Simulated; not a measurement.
# Pair distribution of NaFeSi₂O₆ glass

A NaFeSi₂O₆ glass at 2.76 g/cm³. 120 atoms were held at 4500 K as a melt, then quenched to 300 K at 10 K/ps, with the pair potential of Pedone and co-workers (2006). After that the atoms were relaxed with LDA in the fixed cell. The density was set from the start. At this density LDA finds a pressure of −3.9 GPa: the cell would rather shrink. g(r) compares the number of pairs at each distance with that of a uniform spread of atoms, here smoothed by 0.07 Å. Other pairs aren't drawn.

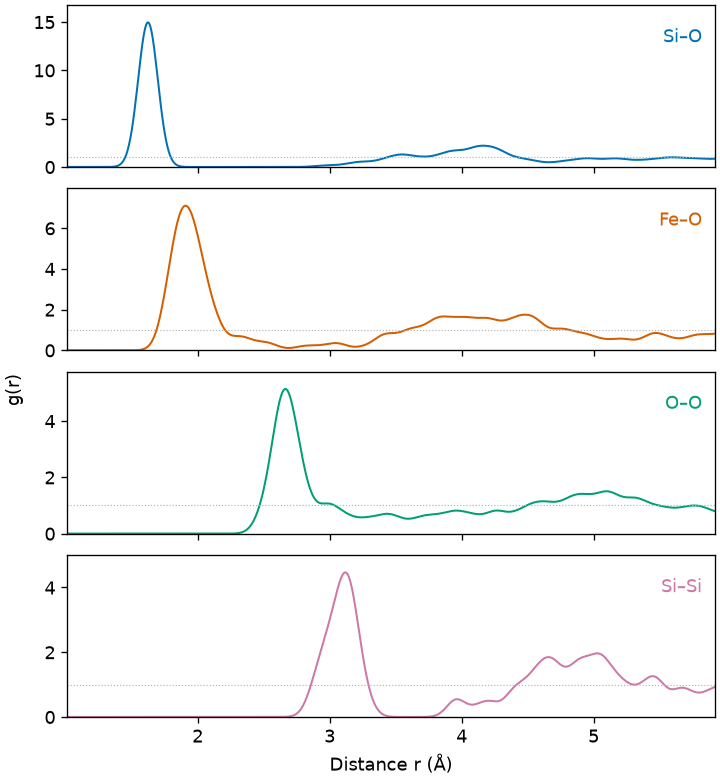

The Si–O bonds average 1.63 Å, with a spread of 0.02 Å, and no Si–O pair lies between 1.69 and 2.91 Å, so neighbours can be counted without a choice of cutoff: every Si atom has four. The first O–O peak is at 2.66 Å, 1.63 times the bond length; in a regular tetrahedron the edge is 1.63 times the distance from the centre to a corner. g(r) of Fe–O peaks at 1.9 Å. Counted to 2.7 Å, a Fe atom has 5.2 O neighbours on average, and 0.1 Å more makes that 5.3. Beyond 5.9 Å, half the width of the box, the cell's own copies would show.

Unless a measurement is named, the values are calculated.

The run (relaxation of atoms, LDA, spin-polarised, NaFeSi2O6, 120 atoms, k-mesh 1×1×1, cutoff 420 eV) took 8.1 min on 4 threads of Intel Xeon 6975P-C (Granite Rapids), shared host.
